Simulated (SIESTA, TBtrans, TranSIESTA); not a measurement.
# two Ca(100) faces with their outer planes 3.7 Å apart: electron transport, part 3 of 3

Aim: the current through two Ca(100) faces with their outer planes 3.7 Å apart as the bias grows, with the potential solved under bias. The current runs along the third cell vector; the first and last atoms are layers of the leads.

SIESTA 5.4.2, TranSIESTA 5.4.2 and TBtrans 5.4.2; PBE, numerical atomic orbitals (SZP), PseudoDojo norm-conserving files converted to PSML; Green functions with half-infinite leads (the session's first sound run).

So far, transmission at the Fermi level: step 4 (T(E) at 0 V) 1.01. Also open channels of the lead: step 4 1.29.

**6. Transmission and current under bias, bias -0.3 V**

This step: PBE, numerical atomic orbitals (SZP), PseudoDojo norm-conserving files converted to PSML; open system by non-equilibrium Green functions (TBtrans 5.4.2).

The transmission is formed anew from the Hamiltonian under bias, and the current is its integral weighted by the difference of the leads' Fermi functions.

TBT.fdf reads:

```
TS.Voltage -0.3 eV
%block TBT.k
  14 0 0 0.0
  0 14 0 0.0
  0 0 1 0.0
%endblock TBT.k
%block TBT.Contour.line
  from -1.02 eV to 1.02 eV
  delta 0.04 eV
  method mid-rule
%endblock TBT.Contour.line
TBT.T.Bulk true
TBT.DOS.Gf true
TBT.T.Eig 0
TBT.Elecs.Eta 0.0001 eV
%include DEV.fdf
```

Launch:

```bash
$ OMP_NUM_THREADS=1 mpirun -n 4 tbtrans TBT.fdf > main.tbt-0.3.out
```

Log:

```text
[set-up: chosen lines alone; mixer, timer, moment and ruler lines and repeats of a warning are left out throughout]
                           *  WELCOME TO TBtrans  *
reinit: Reading from file TBT.fdf
reinit: System Label: DEV
tbt: Number of transport k-points = 100
tbt: Electronic temperature (reference)             =  300.0000 K
tbt: Voltage                                        =   -0.3000 Volts
tbt:           >> Electrodes <<
tbt: >> Left
tbt:   Chemical shift                               =   -0.150000 eV
tbt:   Electronic temperature                       =  300.000000 K
tbt:   Electrode self-energy imaginary Eta          =  0.1000E-03 eV
tbt: >> Right
tbt:   Chemical shift                               =    0.150000 eV
tbt:   Electronic temperature                       =  300.000000 K
tbt:   Electrode self-energy imaginary Eta          =  0.1000E-03 eV
ts:              >> TBtrans contour <<
 Left principal cell is perfect!
 Right principal cell is perfect!
Region (4): [A]-device
  [ 5 -- 8 ]
  [ 1 -- 4 ]
  [ 5 -- 6 ]
  [ 9 -- 12 ]
  [ 7 -- 8 ]
Region (3): [TRI] device region
tbt: [memory] sum of electrode and sparse: 710.125 kB
tbt: Estimated file size of DEV.TBT.nc: 1.932 MB
[...]
Currents (ensure entire Fermi function window):
Left -> Right, V [V] / I [A]: -.300000     V / -.953871E-05 A
Left -> Right, V [V] / P [W]: -.300000     V / -.141109E-05 W
```

Run time: 8 s. Hardware: 4 MPI ranks of Arm Neoverse V1, shared host; peak memory 0.18 GiB.

Numbers from this step:

| Quantity | Value |
| --- | --- |
| transmission at the Fermi level | 0.8414 |
| current | -1.91e-5 A, both spins |

One spin; bias -0.3 V. Transmission against energy, zero at the mean Fermi level:

```csv
energy (eV),transmission
-1.000,0.743
-0.840,0.808
-0.680,0.723
-0.520,0.729
-0.400,0.777
-0.240,0.774
-0.080,0.901
0.000,0.841
0.080,0.796
0.120,0.808
0.240,0.756
0.360,0.816
0.400,0.786
0.520,0.782
0.680,0.946
0.840,0.977
1.000,1.00
```

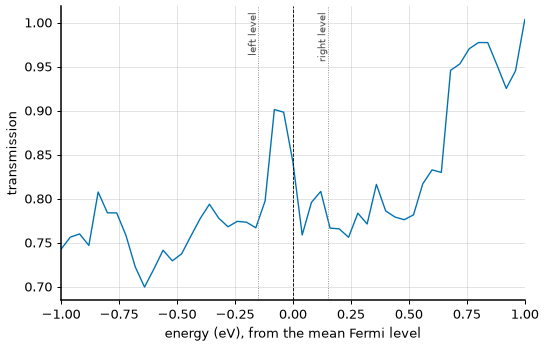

Transmission, plotted against energy.

The current is -19.1 μA for both spins, so I/V is 0.821 G0. TBtrans prints one spin, half of that. By hand: Landauer's sum over the window from -0.15 to 0.15 eV: T at five even points is 0.775, 0.901, 0.841, 0.791, 0.777, Simpson's rule gives a mean of 0.834, and I ≈ 77.48 µS × 0.834 × -0.3 V = -19.4 μA, with sharp Fermi edges.

**7. Self-consistent junction under bias, bias -0.6 V**

This step: PBE, numerical atomic orbitals (SZP), PseudoDojo norm-conserving files converted to PSML; open system by non-equilibrium Green functions (TranSIESTA 5.4.2).

The bias moves on to -0.6 V from the last converged density.

DEV.fdf reads:

```
SystemLabel DEV
NumberOfAtoms 12
NumberOfSpecies 1
%block ChemicalSpeciesLabel
  1 20 Ca
%endblock ChemicalSpeciesLabel
LatticeConstant 1.0 Ang
%block LatticeVectors
  3.903229 0.000000 0.000000
  0.000000 3.903229 0.000000
  0.000000 0.000000 34.060000
%endblock LatticeVectors
AtomicCoordinatesFormat Ang
%block AtomicCoordinatesAndAtomicSpecies
  0.000000 0.000000 1.380000 1
  1.951615 1.951615 4.140000 1
  0.000000 0.000000 6.900000 1
  1.951615 1.951615 9.660000 1
  0.000000 0.000000 12.420000 1
  1.951615 1.951615 15.180000 1
  0.000000 0.000000 18.880000 1
  1.951615 1.951615 21.640000 1
  0.000000 0.000000 24.400000 1
  1.951615 1.951615 27.160000 1
  0.000000 0.000000 29.920000 1
  1.951615 1.951615 32.680000 1
%endblock AtomicCoordinatesAndAtomicSpecies
XC.Functional GGA
XC.Authors PBE
PAO.BasisSize SZP
PAO.EnergyShift 0.01 Ry
PAO.SplitNorm 0.15
Mesh.Cutoff 300 Ry
ElectronicTemperature 300 K
Spin non-polarized
MaxSCFIterations 120
SCF.MustConverge true
SCF.DM.Tolerance 0.002
SCF.H.Tolerance 0.03 eV
TS.SCF.DM.Tolerance 0.0001
TS.SCF.H.Tolerance 3.675e-04 Ry
SCF.Mixer.Method Pulay
SCF.Mixer.Weight 0.05
SCF.Mixer.History 4
WriteMullikenPop 1
%block kgrid.MonkhorstPack
  8 0 0 0.0
  0 8 0 0.0
  0 0 2 0.0
%endblock kgrid.MonkhorstPack
%block TS.Elecs
  Left
  Right
%endblock TS.Elecs
%block TS.Elec.Left
  HS ELEC.TSHS
  DM-init bulk
  chemical-potential Left
  semi-inf-direction -A3
  electrode-position 1
  bulk true
  Eta 0.0001 eV
  Out-of-core true
  tbt.Out-of-core false
%endblock TS.Elec.Left
%block TS.Elec.Right
  HS ELEC.TSHS
  DM-init bulk
  chemical-potential Right
  semi-inf-direction +A3
  electrode-position end -1
  bulk true
  Eta 0.0001 eV
  Out-of-core true
  tbt.Out-of-core false
%endblock TS.Elec.Right
%block TS.ChemPots
  Left
  Right
%endblock TS.ChemPots
%block TS.ChemPot.Left
  mu V/2
  contour.eq
    begin
      C-Left
      T-Left
    end
%endblock TS.ChemPot.Left
%block TS.Contour.C-Left
  part circle
  from -70.0 eV + V/2 to -10 kT + V/2
  points 40
  method g-legendre
%endblock TS.Contour.C-Left
%block TS.Contour.T-Left
  part tail
  from prev to inf
  points 10
  method g-fermi
%endblock TS.Contour.T-Left
%block TS.ChemPot.Right
  mu -V/2
  contour.eq
    begin
      C-Right
      T-Right
    end
%endblock TS.ChemPot.Right
%block TS.Contour.C-Right
  part circle
  from -70.0 eV - V/2 to -10 kT - V/2
  points 40
  method g-legendre
%endblock TS.Contour.C-Right
%block TS.Contour.T-Right
  part tail
  from prev to inf
  points 10
  method g-fermi
%endblock TS.Contour.T-Right
TS.Elecs.Neglect.Principal true
TS.Contours.Eq.Pole 2.5 eV
%block TS.Contours.nEq
  neq
%endblock TS.Contours.nEq
%block TS.Contour.nEq.neq
  part line
  from -|V|/2 - 5 kT to |V|/2 + 5 kT
  delta 0.02 eV
  method mid-rule
%endblock TS.Contour.nEq.neq
Diag.ParallelOverK true
SaveElectrostaticPotential true
DM.UseSaveDM true
SolutionMethod transiesta
TS.Voltage -0.6 eV
TS.SCF.dQ.Converge false
TS.Contours.nEq.Eta 0.005 eV
```

Launch:

```bash
$ OMP_NUM_THREADS=1 mpirun -n 4 siesta DEV.fdf > main.scf-0.6.out
```

Log:

```text
[...]
initatomlists: Number of atoms, orbitals, and projectors:     12    96   216
siesta: k-grid: Number of k-points = 77
ts: Voltage                                         =   -0.6000 Volts
Attempting to read DM, EDM from TSDE file... Succeeded...
InitMesh: MESH = 48 x 48 x 360 = 829440
[...]
iscf     Eharris(eV)        E_KS(eV)     FreeEng(eV)     dDmax    Ef(eV) dHmax(eV)
[...]
ts-scf:   12   -16178.219863   -16178.218655   -16178.218655  0.000125 -3.193087  0.005907
ts-q:    39.519    39.536     0.466    39.536     0.480  0.594E-03
[...]
ts-scf:   14   -16178.224880   -16178.223015   -16178.223015  0.000172 -3.193087  0.003363
ts-q:    39.519    39.536     0.466    39.536     0.480  0.716E-03
ts-scf:   15   -16178.223658   -16178.223337   -16178.223337  0.000039 -3.193087  0.002465
[...]
SCF Convergence by DM+H criterion
max |DM_out - DM_in|         :     0.0000389286
max |H_out - H_in|      (eV) :     0.0024652977
     Q(TS) - Q(dev)          :     0.0007156482
SCF cycle converged after 15 iterations
Total charge                  [Q]  :    120.00072
Excess charge                [dQ]  :  7.15648E-04
siesta:         Total =  -12624.306357
siesta:         Fermi =      -3.193087
Job completed
```

Run time: 26 s. Hardware: 4 MPI ranks; peak memory 0.88 GiB.

Electrostatic, planar mean. Potential energy less that at 0 V, bias -0.6 V against z:

```
z (Å)  potential energy less that at 0 V, bias -0.6 V (eV)
  0.0                                               -0.300
  2.5                                               -0.311
  5.0                                               -0.321
  7.5                                               -0.330
 10.0                                               -0.313
 12.5                                               -0.161
 15.0                                               -0.101
 17.5                                               0.0203
 20.0                                               0.0234
 22.5                                                0.146
 25.0                                                0.346
 27.5                                                0.336
 30.0                                                0.322
 32.5                                                0.309
```

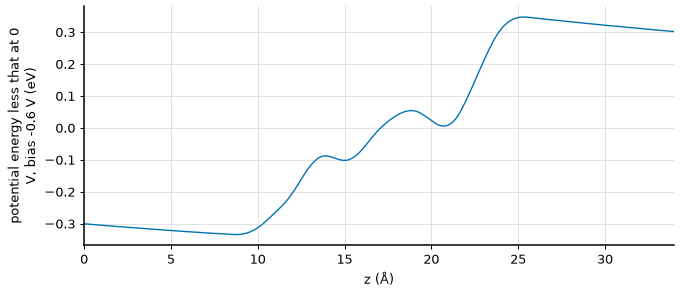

Potential energy less that at 0 V, bias -0.6 V, plotted against z.

The open region is not held to a fixed charge; it ends 7.2e-4 electron over neutrality, which is small. Over a third of the bias falls in the electrode layers or within 2 Å of them; a longer scattering region was not tried.

**8. Transmission and current under bias, bias -0.6 V**

This step: PBE, numerical atomic orbitals (SZP), PseudoDojo norm-conserving files converted to PSML; open system by non-equilibrium Green functions (TBtrans 5.4.2).

Changes to TBT.fdf since step 6:

```diff
@@ -1,2 +1,2 @@
-TS.Voltage -0.3 eV
+TS.Voltage -0.6 eV
 %block TBT.k
```

Launch:

```bash
$ OMP_NUM_THREADS=1 mpirun -n 4 tbtrans TBT.fdf > main.tbt-0.6.out
```

Log:

```text
[set-up: chosen lines alone; mixer, timer, moment and ruler lines and repeats of a warning are left out throughout]
                           *  WELCOME TO TBtrans  *
reinit: Reading from file TBT.fdf
reinit: System Label: DEV
tbt: Number of transport k-points = 100
tbt: Electronic temperature (reference)             =  300.0000 K
tbt: Voltage                                        =   -0.6000 Volts
tbt:           >> Electrodes <<
tbt: >> Left
tbt:   Chemical shift                               =   -0.300000 eV
[...]
tbt:   Chemical shift                               =    0.300000 eV
tbt:   Electronic temperature                       =  300.000000 K
tbt:   Electrode self-energy imaginary Eta          =  0.1000E-03 eV
ts:              >> TBtrans contour <<
 Left principal cell is perfect!
 Right principal cell is perfect!
Region (4): [A]-device
  [ 5 -- 8 ]
  [ 1 -- 4 ]
  [ 5 -- 6 ]
  [ 9 -- 12 ]
  [ 7 -- 8 ]
Region (3): [TRI] device region
tbt: [memory] sum of electrode and sparse: 710.125 kB
tbt: Estimated file size of DEV.TBT.nc: 1.932 MB
[...]
Currents (ensure entire Fermi function window):
Left -> Right, V [V] / I [A]: -.600000     V / -.163281E-04 A
Left -> Right, V [V] / P [W]: -.600000     V / -.477078E-05 W
```

Run time: 8.1 s. Hardware: 4 MPI ranks; peak memory 0.19 GiB.

One spin; bias -0.6 V. Table of transmission by energy, zero at the mean Fermi level:

```
energy (eV)  transmission
     -1.000         0.781
     -0.880         0.799
     -0.840         0.790
     -0.680         0.745
     -0.520         0.750
     -0.400         0.780
     -0.320         0.832
     -0.240         0.810
     -0.080         0.671
      0.000         0.630
      0.080         0.674
      0.240         0.738
      0.400         0.742
      0.440         0.768
      0.520         0.797
      0.680         0.891
      0.840         0.897
      0.880         0.903
      1.000         0.887
```

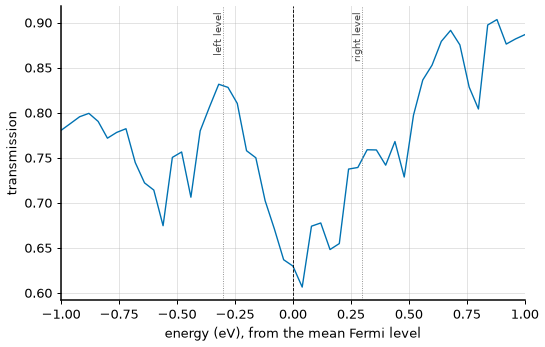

Transmission, plotted against energy.

The current is -32.7 μA for both spins, so I/V is 0.702 G0. TBtrans prints one spin, half of that.

**9. The open system under bias, bias -0.9 V**

This step: PBE, numerical atomic orbitals (SZP), PseudoDojo norm-conserving files converted to PSML; open system by non-equilibrium Green functions (TranSIESTA 5.4.2).

The bias moves on to -0.9 V from the last converged density.

Changes to DEV.fdf since step 7:

```diff
@@ -135,3 +135,3 @@
 SolutionMethod transiesta
-TS.Voltage -0.6 eV
+TS.Voltage -0.9 eV
 TS.SCF.dQ.Converge false
```

Launch:

```bash
$ OMP_NUM_THREADS=1 mpirun -n 4 siesta DEV.fdf > main.scf-0.9.out
```

Log:

```text
[...]
initatomlists: Number of atoms, orbitals, and projectors:     12    96   216
siesta: k-grid: Number of k-points = 77
ts: Voltage                                         =   -0.9000 Volts
Attempting to read DM, EDM from TSDE file... Succeeded...
InitMesh: MESH = 48 x 48 x 360 = 829440
[...]
iscf     Eharris(eV)        E_KS(eV)     FreeEng(eV)     dDmax    Ef(eV) dHmax(eV)
[...]
ts-scf:   14   -16178.291231   -16178.293461   -16178.293461  0.000117 -3.193087  0.008619
ts-q:    39.559    39.536     0.450    39.536     0.455 -0.909E-03
[...]
ts-scf:   16   -16178.295546   -16178.295052   -16178.295052  0.000144 -3.193087  0.003295
ts-q:    39.559    39.536     0.450    39.536     0.454 -0.890E-03
ts-scf:   17   -16178.294768   -16178.294919   -16178.294919  0.000035 -3.193087  0.002568
[...]
SCF Convergence by DM+H criterion
max |DM_out - DM_in|         :     0.0000347089
max |H_out - H_in|      (eV) :     0.0025679437
     Q(TS) - Q(dev)          :    -0.0008903065
SCF cycle converged after 17 iterations
Total charge                  [Q]  :    119.99911
Excess charge                [dQ]  : -8.90306E-04
siesta:         Total =  -12624.377939
siesta:         Fermi =      -3.193087
Job completed
```

Elapsed: 31 s, on 4 MPI ranks; peak memory 0.9 GiB.

Electrostatic, planar mean. The potential energy less that at 0 V, bias -0.9 V by z:

```csv
z (Å),"potential energy less that at 0 V, bias -0.9 V (eV)"
0.0,-0.450
2.5,-0.464
5.0,-0.480
7.5,-0.499
10.0,-0.476
12.5,-0.266
15.0,-0.193
17.5,-0.0138
20.0,-0.102
22.5,0.143
25.0,0.476
27.5,0.477
30.0,0.470
32.5,0.460
```

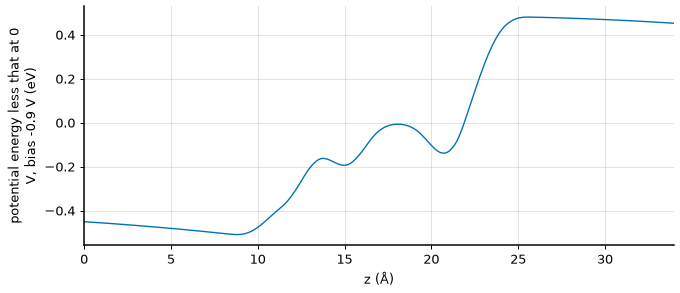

Potential energy less that at 0 V, bias -0.9 V against z.

The open region is not held to a fixed charge; it ends 8.9e-4 electron under neutrality, which is small. Over a third of the bias falls in the electrode layers or within 2 Å of them; a longer scattering region was not tried.

**10. Comparing the runs**

Results by setting:

| bias (V) | excess charge of the open region (e) |
| --- | --- |
| -0.9 | -8.90e-4 |
| -0.6 | 7.16e-4 |
| -0.3 | 8.60e-4 |

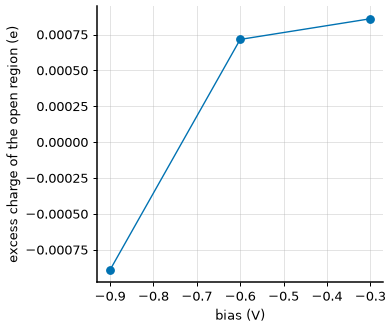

The series as plots.

The runs together. Table of potential energy less that at 0 V by z:

```
z (Å)  -0.9 (eV)  -0.6 (eV)  -0.3 (eV)
  0.0     -0.450     -0.300     -0.150
  2.5     -0.464     -0.311     -0.154
  5.0     -0.480     -0.321     -0.157
  7.5     -0.499     -0.330     -0.159
 10.0     -0.476     -0.313     -0.150
 12.5     -0.266     -0.161    -0.0617
 15.0     -0.193     -0.101    -0.0150
 17.5    -0.0138     0.0203     0.0314
 20.0     -0.102     0.0234     0.0541
 22.5      0.143      0.146     0.0934
 25.0      0.476      0.346      0.175
 27.5      0.477      0.336      0.168
 30.0      0.470      0.322      0.160
 32.5      0.460      0.309      0.154
```

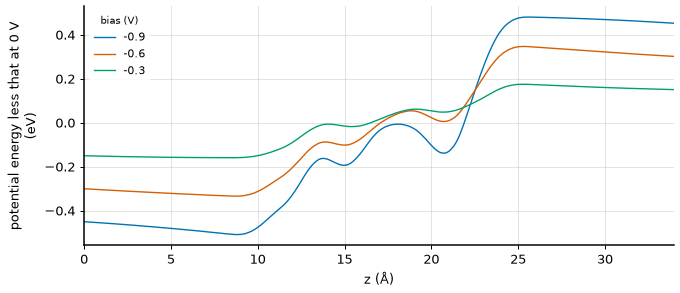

Potential energy less that at 0 V against z.

**11. Transmission and current under bias, bias -0.9 V**

This step: PBE, numerical atomic orbitals (SZP), PseudoDojo norm-conserving files converted to PSML; open system by non-equilibrium Green functions (TBtrans 5.4.2).

Changes to TBT.fdf since step 8:

```diff
@@ -1,2 +1,2 @@
-TS.Voltage -0.6 eV
+TS.Voltage -0.9 eV
 %block TBT.k
```

Launch:

```bash
$ OMP_NUM_THREADS=1 mpirun -n 4 tbtrans TBT.fdf > main.tbt-0.9.out
```

Log:

```text
[set-up: chosen lines alone; mixer, timer, moment and ruler lines and repeats of a warning are left out throughout]
                           *  WELCOME TO TBtrans  *
reinit: Reading from file TBT.fdf
reinit: System Label: DEV
tbt: Number of transport k-points = 100
tbt: Electronic temperature (reference)             =  300.0000 K
tbt: Voltage                                        =   -0.9000 Volts
tbt:           >> Electrodes <<
tbt: >> Left
tbt:   Chemical shift                               =   -0.450000 eV
[...]
tbt:   Chemical shift                               =    0.450000 eV
tbt:   Electronic temperature                       =  300.000000 K
tbt:   Electrode self-energy imaginary Eta          =  0.1000E-03 eV
ts:              >> TBtrans contour <<
 Left principal cell is perfect!
 Right principal cell is perfect!
Region (4): [A]-device
  [ 5 -- 8 ]
  [ 1 -- 4 ]
  [ 5 -- 6 ]
  [ 9 -- 12 ]
  [ 7 -- 8 ]
Region (3): [TRI] device region
tbt: [memory] sum of electrode and sparse: 710.125 kB
tbt: Estimated file size of DEV.TBT.nc: 1.932 MB
[...]
Currents (ensure entire Fermi function window):
Left -> Right, V [V] / I [A]: -.900000     V / -.231574E-04 A
Left -> Right, V [V] / P [W]: -.900000     V / -.103402E-04 W
```

Wall time 8.1 s (4 MPI ranks); peak memory 0.19 GiB.

One spin; bias -0.9 V. The transmission by energy, zero at the mean Fermi level:

| energy (eV) | transmission |
| --- | --- |
| -1.000 | 0.721 |
| -0.920 | 0.708 |
| -0.800 | 0.724 |
| -0.720 | 0.755 |
| -0.640 | 0.803 |
| -0.600 | 0.798 |
| -0.520 | 0.782 |
| -0.480 | 0.801 |
| -0.400 | 0.741 |
| -0.320 | 0.708 |
| -0.240 | 0.694 |
| -0.200 | 0.683 |
| -0.120 | 0.627 |
| 0.000 | 0.598 |
| 0.120 | 0.559 |
| 0.200 | 0.659 |
| 0.320 | 0.640 |
| 0.400 | 0.755 |
| 0.480 | 0.843 |
| 0.520 | 0.864 |
| 0.600 | 0.813 |
| 0.680 | 0.845 |
| 0.720 | 0.803 |
| 0.800 | 0.763 |
| 0.880 | 0.789 |
| 1.000 | 0.820 |

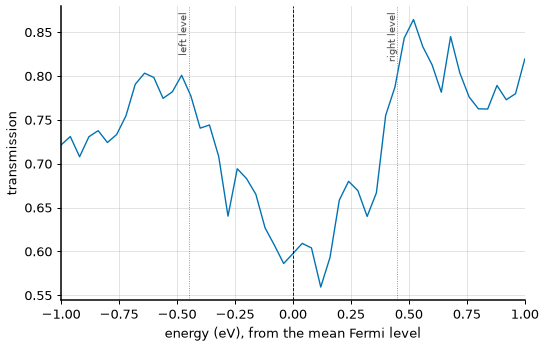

Transmission against energy.

The current is -46.3 μA for both spins, so I/V is 0.664 G0. TBtrans prints one spin, half of that. By hand: Landauer's sum over the window from -0.45 to 0.45 eV: T at five even points is 0.783, 0.690, 0.598, 0.672, 0.802, Simpson's rule gives a mean of 0.686, and I ≈ 77.48 µS × 0.686 × -0.9 V = -47.8 μA, with sharp Fermi edges.

**12. The series together**

Results by setting:

```
bias (V)  current (A, both spins)
    -0.9                 -4.63e-5
    -0.6                 -3.27e-5
    -0.3                 -1.91e-5
```

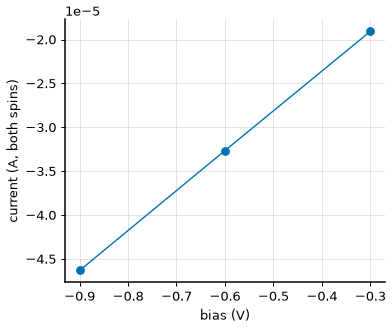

The series as plots.

The runs together. Table of transmission by energy, zero at the mean Fermi level:

```csv
energy (eV),-0.9,-0.6,-0.3
-1.000,0.721,0.781,0.743
-0.840,0.738,0.790,0.808
-0.680,0.791,0.745,0.723
-0.640,0.803,0.722,0.700
-0.520,0.782,0.750,0.729
-0.480,0.801,0.757,0.737
-0.400,0.741,0.780,0.777
-0.240,0.694,0.810,0.774
-0.080,0.607,0.671,0.901
0.000,0.598,0.630,0.841
0.080,0.604,0.674,0.796
0.240,0.680,0.738,0.756
0.400,0.755,0.742,0.786
0.520,0.864,0.797,0.782
0.680,0.845,0.891,0.946
0.840,0.762,0.897,0.977
1.000,0.820,0.887,1.00
```

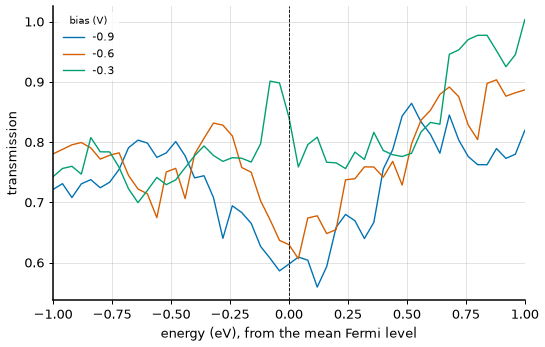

Transmission against energy.

**13. Current against voltage**

This step: PBE, numerical atomic orbitals (SZP), PseudoDojo norm-conserving files converted to PSML; open system by non-equilibrium Green functions (SIESTA post-processed).

The currents of all voltages are gathered, beside the estimate that a fixed zero-bias T(E) would give.

Table of current through one cell, both spins by bias:

| bias (V) | self-consistent (μA) | from the zero-bias transmission (μA) |
| --- | --- | --- |
| 0.000 | 0 | 0 |
| -0.300 | -19.1 | -22.9 |
| -0.600 | -32.7 | -44.7 |
| -0.900 | -46.3 | -65.2 |

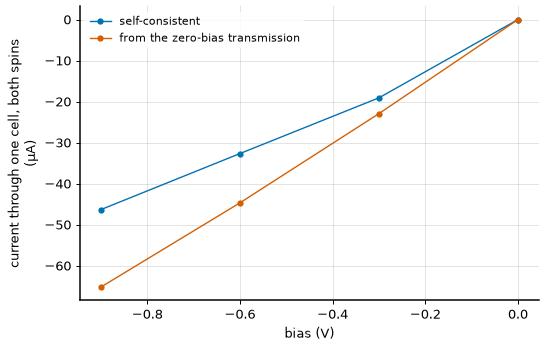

Current through one cell, both spins against bias.

**14. Summary of results**

| Property | Result |
| --- | --- |
| conductance, first run | 1.00 G₀ |
| current at -0.9 V, first run | -46.3 μA |

The junction conducts 1.00 G0 at zero bias and carries -46.3 μA at -0.9 V. The junction passes 77 % of what the lead's channels allow. At -0.9 V the self-consistent current is 0.71 times what the zero-bias transmission gives. The geometry stands as built, unrelaxed; at zero bias the first case bears forces up to 0.81 eV/Å on atoms away from the electrode layers. The transverse mesh and the energy step were not refined, so the conductance is not shown to be converged. TranSIESTA warns that the electrodes have fewer than the 20 k-points along the current that it recommends.

[Logs are printed without paths, hosts, clocks, repeated set-up lines and the standing remarks that a program may print on its own settings, such as how far it seeks lower states.]

[Hosts, paths, dates, database ids (printed as entryN), source tags and the programs' standing remarks are cut or masked in the printed files.]

[The hand estimate by Mott's formula is printed only where it lies within 25 % of the full integral.]
